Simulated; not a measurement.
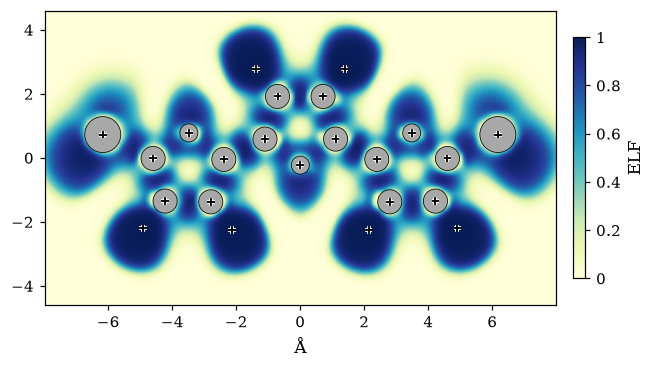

The electron localisation function on a plane through atoms (crosses mark nuclei in the plane; grey discs cover the cores).

The calculation used an electronic-structure code, RKS PBE0-D4/def2-TZVP.

Candidates:
A. C15H11N3 (SMILES c1ccc(-c2ccc(-c3cccnc3)nc2)nc1)
B. C12H8O3S2 (SMILES Sc1ccc(-c2ccc(-c3ccc(S)o3)o2)o1)

Which system is this?

Answer. Candidate B: C12H8O3S2 on the plane of atoms C6, C7 and C8, which holds S, C, O and H. C–O (1.37 Å): the ELF peaks at about 0.90 between the atoms; a shared but strongly polarised pair. C–C (1.38 Å): the ELF peaks at about 0.95 between the atoms: localised, covalent bonding.

Of two timed runs behind this (PBE0-D4/def2-TZVP single point), the shorter took 8 s of wall time and the longer 12 s, on one NVIDIA H100 GPU, with 2 threads of AMD EPYC 7R13. Shared hosts and GPUs; development build.
